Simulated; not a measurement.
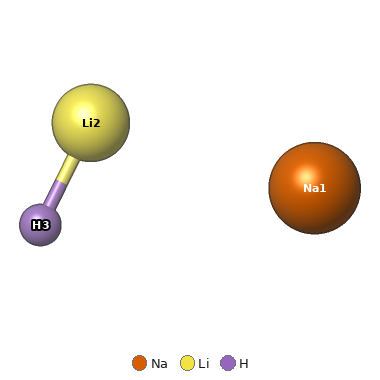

The system is Na + LiH, spin multiplicity 2; the picture shows the reference structure. The first coordinate is: distance Na1–Li2; the second: distance Li2–H3. Nothing is relaxed (the angle Na1–Li2–H3 is fixed at 100 degrees). Grid: 17 × 17 points. Energies: kcal/mol, counted from the lowest grid point. In part of the range the unrestricted reference is strongly spin-contaminated. All numbers below come from UHF/aug-cc-pVTZ.

Its coordinates:

```xyz
3

Na   -3.2990    0.0000    0.0000
Li    0.0000    0.0000    0.0000
H     0.2782    1.5777    0.0000
```

Range: distance Na1–Li2 from 2.352 to 4.352 Å; distance Li2–H3 from 1.272 to 3.272 Å.

Question: Predict the map.

Answer: The lowest grid point is at distance Na1–Li2 = 3.299 Å, distance Li2–H3 = 1.602 Å. It is the only kind of minimum in the scanned range. The highest grid point, distance Na1–Li2 = 2.352 Å, distance Li2–H3 = 3.272 Å, lies 40.2 kcal/mol above the lowest.

```tsv
distance Li2–H3 ↓, distance Na1–Li2 →	2.406	2.579	2.793	3.035	3.299	3.581	3.879	4.191
3.272	38.7	35.2	32.9	31.9	31.8	32.2	32.8	33.4
2.953	36.0	32.6	30.3	29.3	29.4	30.0	30.7	31.4
2.648	31.2	27.9	25.6	24.6	24.8	25.6	26.6	27.5
2.358	23.7	20.5	18.2	17.2	17.2	17.9	19.0	20.0
2.084	14.9	11.9	9.8	8.7	8.7	9.2	10.0	10.8
1.831	8.1	5.3	3.3	2.3	2.2	2.5	3.1	3.7
1.602	5.7	3.1	1.2	0.2	0.0	0.2	0.7	1.2
1.406	9.9	7.4	5.6	4.7	4.5	4.6	5.0	5.3
1.272	19.0	16.6	14.9	14.0	13.7	13.8	14.1	14.5
```

The table holds every second grid line.

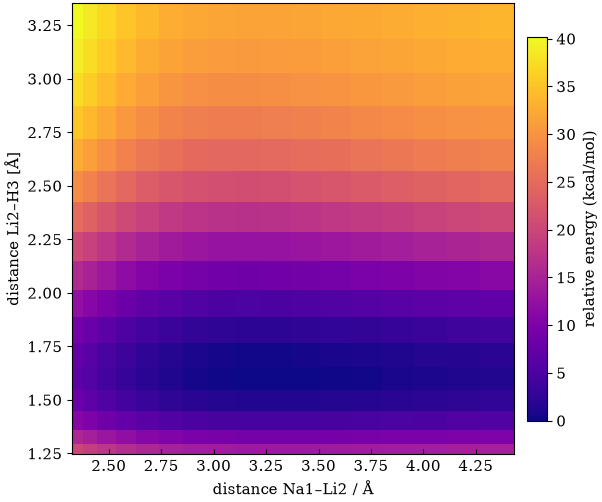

Drawn: one coloured cell a grid point.

Time for the 289 points that were run: 8.8 min on 1 thread of Arm Neoverse V2 (shared host).
